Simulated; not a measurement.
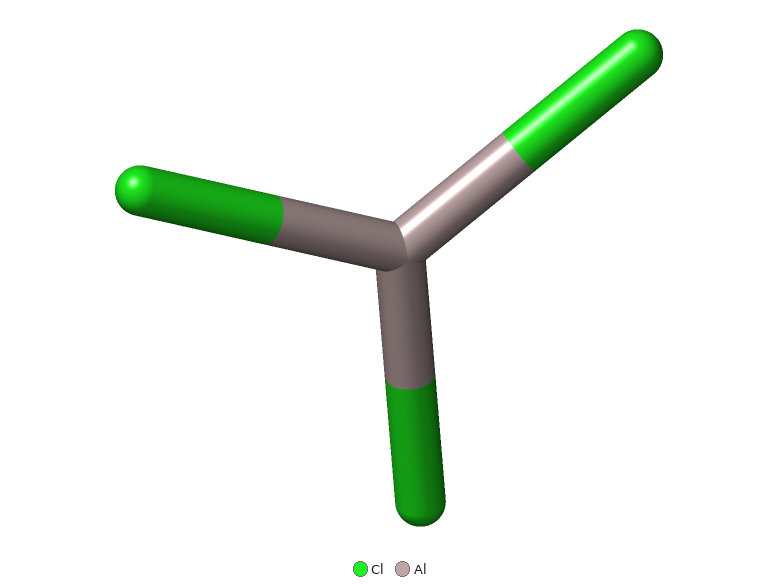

Computed geometry: PBE0-D4/def2-TZVP optimisation. No frequency run is at hand to confirm it as a minimum. Method: RKS PBE0-D4/def2-TZVPPD.

What does the calculation give?

The species is AlCl₃.
- HOMO energy (Kohn–Sham orbital): −9.42 eV
- LUMO energy (Kohn–Sham orbital): −1.49 eV
- HOMO–LUMO gap: 7.93 eV

Cost: the PBE0-D4/def2-TZVPPD run behind this (4 atoms in its input) needed 2.8 s on 5 threads of AMD EPYC 7R13. The host was shared, and the program was a development build.
